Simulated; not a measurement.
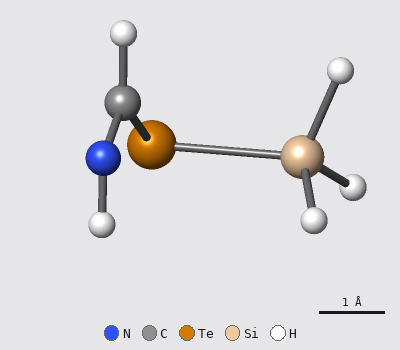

CH$_{5}$NSiTe (coarse preliminary run), before the relaxation. Style: ball-and-stick. Shown at a tilt.

The start comes from a force field.

The calculation used RKS PBE-D4/def2-SVP.

Input
```yaml
crystal:
  periodic: [false, false, false]
  atoms:
    - {symbol: N, position_ang: [0.295300, 1.726200, -1.373400]}
    - {symbol: C, position_ang: [0.794200, 1.405600, -0.286900]}
    - {symbol: Te, position_ang: [1.566800, -0.541900, -0.082500]}
    - {symbol: Si, position_ang: [-0.536800, -1.349800, 0.717200]}
    - {symbol: H, position_ang: [0.185800, 1.115000, -2.200200]}
    - {symbol: H, position_ang: [0.852900, 2.119500, 0.542900]}
    - {symbol: H, position_ang: [-1.590300, -1.125700, -0.322100]}
    - {symbol: H, position_ang: [-0.489000, -2.781900, 1.007400]}
    - {symbol: H, position_ang: [-0.990200, -0.613300, 1.980400]}
basis:
  gaussian: {orbitals: def2-SVP}
hamiltonian: {xc: pbe, dispersion: d4}
relax: {f_tol: 0.03, max_steps: 200}
```

Command:
```bash
dft run in.yaml --threads 4 --pin off --events-out ev --progress --plain --max-ram 10444MiB
```

### Where does the relaxation end?

The largest moves after the best rigid fit, 1.54 Å, are those of H5 and H6. By element the largest moves are H 1.54 Å, Te 0.90 Å, N 0.42 Å, C 0.34 Å, Si 0.11 Å. Near-neighbour distances that change, for instance: Te3–Si4 2.391 → 2.516 Å, C2–Te3 2.105 → 2.199 Å, Si4–H8 1.462 → 1.501 Å, Si4–H9 1.531 → 1.504 Å. Bond angles that change, for instance: N1–C2–Te3 118.2° → 132.0°, Te3–C2–H6 120.6° → 108.4°, C2–N1–H5 126.3° → 115.0°. Among other motions, groups turn about C2–Te3 by about 90°, Te3–Si4 by about 25°. The energy falls by 0.551 eV in 25 accepted moves (32 points after the start). The largest force component goes from 2.3 to 0.018 eV/Å. The line search rejected the trial steps at points 2, 9, 11, 16, 25, 27, 31 of the run, counted from 0.

The structure at the end:

```xyz
9

N    -0.0201    1.7148   -1.0970
C     1.0575    1.4476   -0.4909
Te    1.6541   -0.2560    0.7654
Si   -0.6038   -1.3564    0.6261
H    -0.7667    1.0055   -0.9965
H     1.9150    2.1511   -0.5586
H    -1.1421   -1.1603   -0.7687
H    -0.4169   -2.8198    0.9016
H    -1.5883   -0.7726    1.6014
```

The end point in the same view:

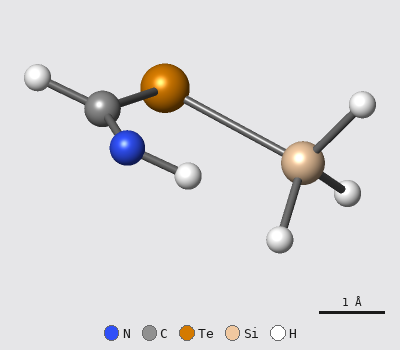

The run behind this (9 atoms in its input) took 30 s (wall time) on 4 threads of Arm Neoverse V2. The host was shared, so the time is rough. The program was a development build.
